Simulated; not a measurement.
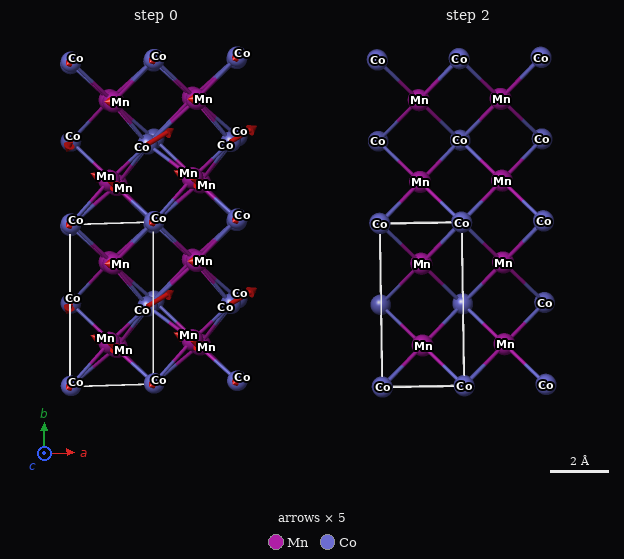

The structure of crystalline MnCo (a generated structure, set up in P1) (coarse preliminary run) before (left) and after (right) a relaxation, at one scale. The red arrows give the displacements (the part carried along by the change of the cell is left out), magnified 5 times.

A ball-and-stick model of the cell of the calculation, repeated 2 × 2 × 1 with one cell outlined, seen along the c axis.

Computed with DFT PBE, scalar-relativistic, plane waves, PAW. Settings: plane-wave cutoff 420 eV; k-point mesh 8 × 4 × 4; occupations gaussian; smearing width 0.2 eV; collinear spin; cell and atoms relaxed; force threshold 0.025 eV/Å; at most 60 steps.

### What changed between the two?

The run was cut off at its time limit before the relaxation converged, so the last structure is only a point on the way. The energy falls by 111 meV per atom in 2 geometry steps. The largest force component goes from 1.5 to 0.025 eV/Å. Pressure: 1.91 GPa at the start and −1.06 GPa at the end. The largest move relative to the cell is that of a Co atom, 0.25 Å along [3 1 −1]. By element the largest moves are Co 0.25 Å, Mn 0.22 Å. The volume changes by −0.6 %, with a 2.908 → 2.861 Å (−1.6 %), b 5.662 → 5.715 Å (+0.9 %), c 5.717 → 5.716 Å (0.0 %), α 89.4° → 90.0°, β 90.3° → 90.0°, γ 88.3° → 90.0°. Some distances before and after: Co–Mn 2.813 → 2.481 Å, Co–Mn 2.781 → 2.477 Å, Co–Mn 2.708 → 2.477 Å, Co–Mn 2.651 → 2.479 Å. The space group (tolerance 0.01 Å) goes from P1 (No. 1) to Pm-3m (No. 221).

The PBE cell relaxation behind this (8 atoms in its input) was stopped at its time limit after 9.5 min of wall time on one thread of AMD EPYC 7R43 (Zen 3), with a peak memory of 1.1 GiB. The command was `dft run input.yaml --threads 1 --pin off --max-ram 2560MiB --backend cpu --events-out ev --progress --plain --runs-dir out`. The host was shared with other jobs. The program was a development build.
